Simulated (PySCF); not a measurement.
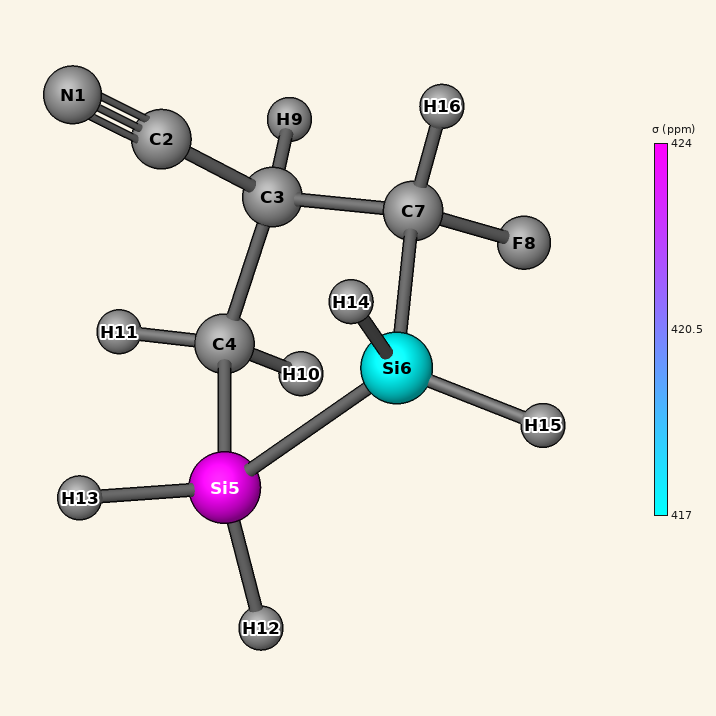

Atoms are coloured by their isotropic NMR shieldings (Si only, the others grey). The geometry was computed by an optimisation with GFN2-xTB. No frequency run is at hand to confirm it as a minimum. Properties computed with GIAO PBE0/pcSseg-1 NMR shielding, non-relativistic, gas phase (PySCF 2.14.0).

List the isotropic NMR shieldings of the Si atoms.

```csv
atom,σ (ppm)
Si5,423.9
Si6,417.0
```

The geometry is semi-empirical. Around Si such bond lengths and angles can be off by a tenth of an ångström or more and by several degrees, and values that hang on the shape move with them.

Time and hardware: the PBE0/pcSseg-1 NMR shielding run behind this (16 atoms in its input) took 45 s of wall time on one thread of Intel Xeon Platinum 8488C, with a peak memory of 0.85 GiB. The host was shared with other jobs.
